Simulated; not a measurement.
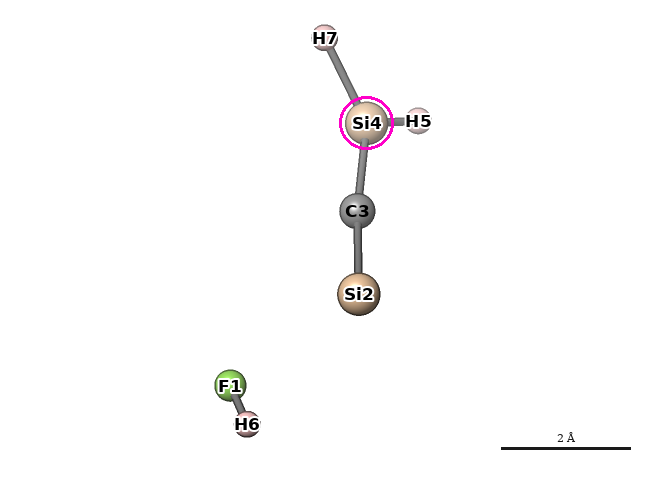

Orthographic view. Distant atoms are faded towards the background colour. Computed geometry: PBE-D4/def2-SVP optimisation. No frequency run is at hand to confirm it as a minimum.

> Which atoms are bonded to the circled atom?

The circled atom is Si4; it is bonded to C3, H5, H7.

> Of F1 and H6, which is nearer the viewer?

H6; the bond to F1 points away from the viewer, so it looks shorter than its 0.94 Å.

> Which atom is farthest from the viewer?

H5, 2.1 Å behind the mean position.

Run time: the run behind this (7 atoms in its input) took 11 s on 2 threads of AMD EPYC 9R45. The host was shared, and the program was a development build.
